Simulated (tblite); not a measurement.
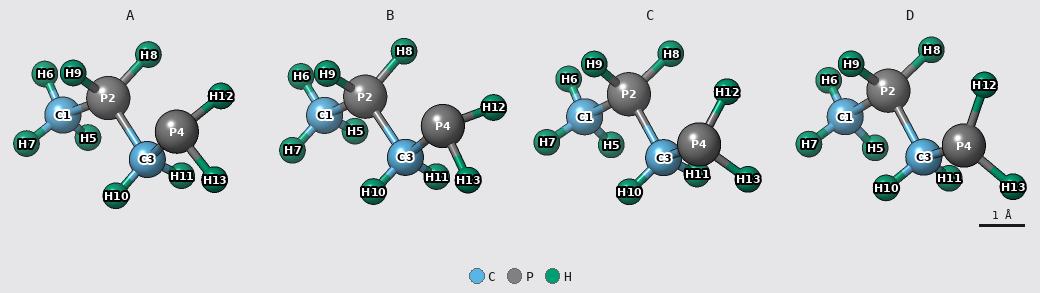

4 geometries from one relaxation of C$_{2}$H$_{9}$P$_{2}$ (charge +1), in shuffled order. A ball-and-stick model, seen from a free direction.

Computed with tblite 0.8.0, GFN2-xTB geometry optimisation, gas phase. 

Q: Order the frames from highest to lowest energy.

A: D, C, A, B. They are steps 0, 18, 48, 99, at +27.3 kcal/mol, +2.10 kcal/mol, +0.46 kcal/mol relative to the last. Over 99 geometry steps the energy falls by 27.3 kcal/mol. The atom that moves furthest after the best rigid fit is H12 (1.13 Å). Largest moves by element: H 1.13 Å, P 0.45 Å, C 0.10 Å. Near-neighbour distances that change, for instance: C3–P4 1.821 → 1.918 Å, P4–H12 1.455 → 1.397 Å, P4–H13 1.447 → 1.391 Å, P2–H8 1.425 → 1.376 Å. Bond angles that change, for instance: C3–P4–H12 113.6° → 93.9°, H12–P4–H13 110.9° → 93.1°, C3–P4–H13 108.2° → 93.7°.

Cost: the GFN2-xTB geometry optimisation behind this (13 atoms in its input) took 0.45 s of wall time on one thread of Arm Neoverse V1, with a peak memory of 0.18 GiB. The host was shared, so the time is rough.
